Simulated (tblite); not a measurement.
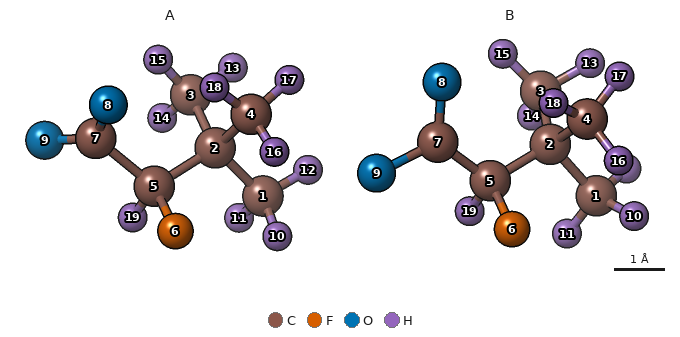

Two geometries of C$_{6}$H$_{10}$FO$_{2}$ (charge −1), drawn at one scale. One is the start of a relaxation, the other its converged end. The picture is a ball-and-stick view, seen at a tilt.

The calculation used GFN2-xTB geometry optimisation, gas phase (tblite). 

Question: Which geometry has the lower energy?

Answer: Structure A is the relaxed one. O9 moves most after the best rigid fit: 1.23 Å. Largest moves by element: O 1.23 Å, H 0.64 Å, C 0.22 Å, F 0.19 Å. Some distances before and after: C7–O9 1.409 → 1.235 Å, C5–C7 1.460 → 1.609 Å, C2–C5 1.481 → 1.535 Å, C2–C3 1.478 → 1.529 Å. Among the angles between lasting bonds that change: O8–C7–O9 114.8° → 130.0°, C3–C2–C5 117.6° → 108.4°, C5–C7–O8 125.6° → 116.8°. Groups turn about C5–C7 by about 55°, C1–C2 by about 35°. The energy falls by 1.717 eV in 175 geometry steps. Cost: 1.2 s on 1 thread of Arm Neoverse V1 (shared host).
